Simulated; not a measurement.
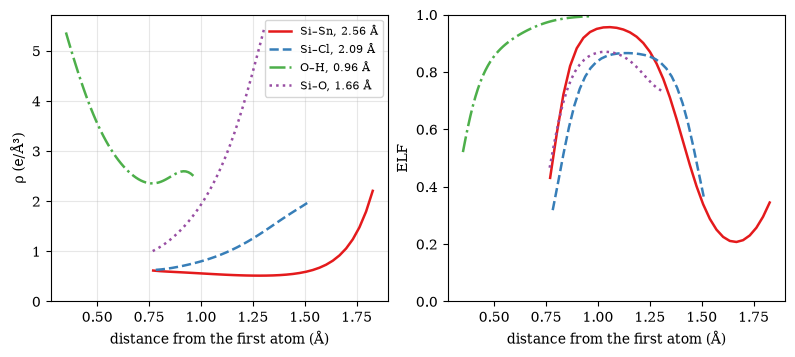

ClH$_{4}$OSiSn (doublet). Electron density and electron localisation function along straight lines between neighbouring atoms. The curves leave out the atomic cores.

Geometry: PBE0-D3(BJ)/def2-SVP; core potentials replace the inner electrons of Sn.

These are results of isolated molecule in a Gaussian basis; Kohn-Sham density functional theory, functional PBE0, not measurements.

```yaml
atoms:
  - { symbol: Cl, position_ang: [0.2497, 1.0498, -1.5800] }
  - { symbol: O, position_ang: [2.3607, 0.5419, 0.5974] }
  - { symbol: Si, position_ang: [1.3030, 1.7156, 0.0918] }
  - { symbol: Sn, position_ang: [-0.2736, 2.1201, 2.0741] }
  - { symbol: H, position_ang: [2.0216, 2.9432, -0.3621] }
  - { symbol: H, position_ang: [3.0190, 0.2387, -0.0371] }
  - { symbol: H, position_ang: [-1.3749, 3.4029, 1.7340] }
  - { symbol: H, position_ang: [-1.1928, 0.7050, 2.4196] }
```

What can be read from the curves?

Answer. Si–Sn (2.56 Å): ρ is about 0.52 e/Å³ halfway; the ELF peaks at about 0.95 between the atoms: a shared electron pair.
Si–Cl (2.09 Å): the density is about 0.86 e/Å³ at the midpoint; the ELF peaks at about 0.85 between the atoms; a polar covalent bond.
O–H (0.96 Å): the density is about 3.7 e/Å³ at the midpoint; the ELF climbs to about 1 towards the hydrogen, as it does in any bond to H (an ordinary covalent bond to hydrogen).
Si–O (1.66 Å): the density is about 1.2 e/Å³ at the midpoint; the ELF peaks at about 0.85 between the atoms: a polar covalent bond.

The run behind this (8 atoms in its input) needed 11 s (wall time) on 2 threads of Intel Xeon Platinum 8375C (Ice Lake). The command was `dft run input.yaml --threads 2 --pin off --max-ram 4350MiB --events-out events.jsonl --progress --plain --runs-dir runs`. The host was shared, so the time is rough. The program was a development build.
